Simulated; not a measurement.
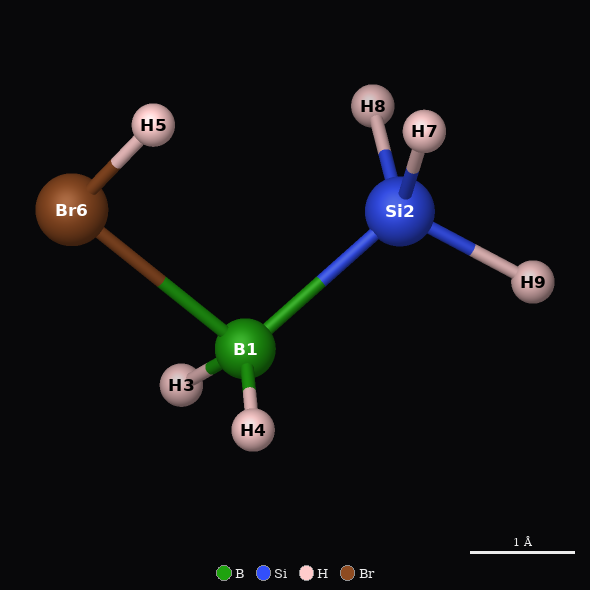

The atoms are numbered. Computed geometry: PBE0-D4/def2-TZVP optimisation.

Give the bond lengths.

| bond | length (Å) |
| --- | --- |
| B1–Si2 | 2.010 |
| B1–H3 | 1.200 |
| B1–H4 | 1.198 |
| B1–Br6 | 2.304 |
| Si2–H7 | 1.500 |
| Si2–H8 | 1.492 |
| Si2–H9 | 1.492 |
| H5–Br6 | 1.428 |

Time and hardware: the PBE0-D4/def2-TZVP run behind this (9 atoms in its input) took 48 s on 4 threads of Arm Neoverse V1. The host was shared, so the time is rough. The program was a development build.
